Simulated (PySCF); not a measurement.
# C6H7N3Si: what the fields show

The calculation's input:

```
{"job": {"kind": "nmr", "xc": "PBE0", "basis": "pcSseg-1"}, "charge": 0, "multiplicity": 1}
Si     2.516645    -0.293148    -0.222752
C      0.718084     0.236418    -0.043167
C      0.305169     1.556237     0.009973
C     -1.039376     1.936286     0.117522
C     -2.056231     1.012435     0.175896
C     -1.686185    -0.331351     0.131134
N     -2.416174    -1.483884     0.170617
N     -1.632676    -2.472627     0.102779
N     -0.360989    -2.053107     0.013733
C     -0.320620    -0.693583     0.026204
H      3.353801     0.901043    -0.275929
H      2.877270    -1.140082     0.919528
H      2.647190    -1.077999    -1.455692
H      1.053412     2.334697    -0.034979
H     -1.275726     2.989736     0.150022
H     -3.092652     1.297328     0.253399
H      0.402062    -2.706371    -0.048196
```

Run with:

```sh
OMP_NUM_THREADS=1 python probes_run.py task.json out
```

Geometry: GFN2-xTB.

These are results of PBE0/pcSseg-1, SCF density, gas phase, non-relativistic (PySCF), not measurements.

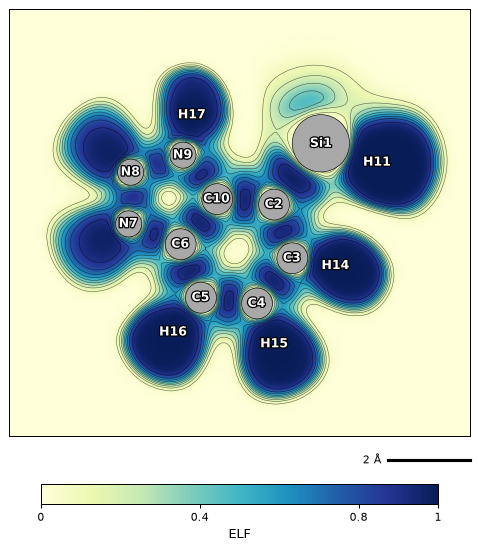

Figure 1. ELF on the plane of atoms C5, C4 and H15. Grey discs cover the atomic cores.

**What does the map show?**

The section cuts through Si, C, N and H sites. N–N (1.26 Å): the ELF peaks at about 0.90 between the atoms (localised, covalent bonding). C–N (1.36 Å): the ELF peaks at about 0.90 between the atoms, as expected for localised, covalent bonding. C–C (1.38 Å): the ELF peaks at about 0.95 between the atoms, as expected for localised, covalent bonding. C–Si (1.88 Å): the ELF peaks at about 0.95 between the atoms: a covalent bond. N–H (1.01 Å): the ELF climbs to about 1 towards the hydrogen, as it does in any bond to H (a covalent bond by its length). The ELF also peaks beside N7 and N8, away from the bonds: lone-pair regions.

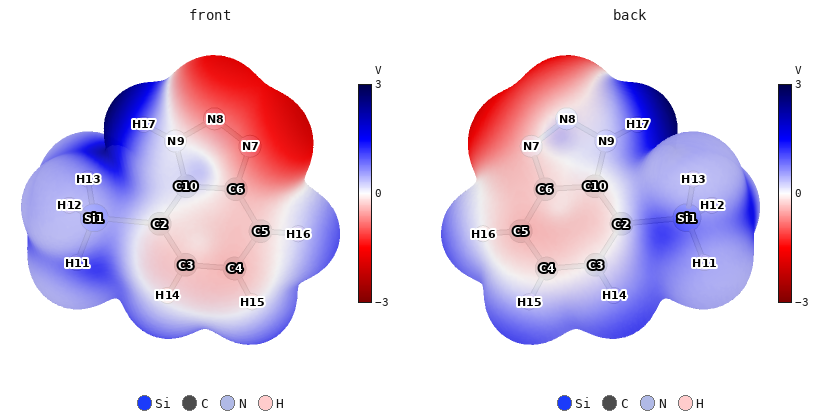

Figure 2. The molecular electrostatic potential painted on the density surface at 0.002 e/bohr³, seen from the front and from behind; the colour scale runs from red (negative) to blue (positive).

**Describe the electrostatic potential map.**

The most negative region (about −1.9 V) lies over N7, the most positive (about +2.7 V) over H17. N7 is a likely acceptor of a hydrogen bond.

The PBE0/pcSseg-1 NMR shielding run behind this (17 atoms in its input) took 2.1 min of wall time on one thread (processor not recorded).
